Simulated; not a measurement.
# Bridging oxygens in 75SiO₂–11Al₂O₃–11K₂O–2BeO (mol %) glass

A 75SiO₂–11Al₂O₃–11K₂O–2BeO (mol %) glass at 2.54 g/cm³. 141 atoms were melted at 4000 K with the pair potential of Pedone and co-workers (2006) and cooled to 300 K at 50 K/ps; the structure is a snapshot at 300 K.

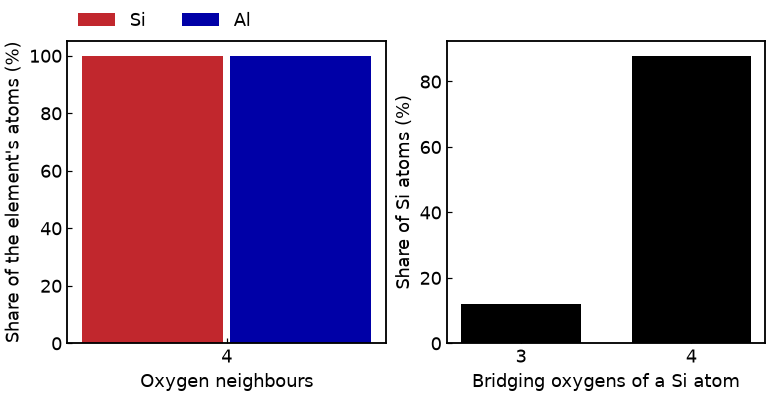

All 33 Si atoms have four oxygen neighbours. All 10 Al atoms have four oxygen neighbours. Bonds to K and Be aren't counted here. An oxygen bridges where it is bound to two or more Si or Al atoms: 83 of the 87 oxygens do, 4 hang on one such atom. On average a Si atom has 3.88 bridging oxygens. Neighbouring units (each a Si or Al atom with its oxygens) share one corner each, never an edge.

Values given without a source come from calculations.

Measured cost: 27 s on 8 threads of Arm Neoverse V2, shared host (SCF and DOS, PBE, K10BeAl10Si33O87, 141 atoms, k-mesh 1×1×1, cutoff 420 eV).
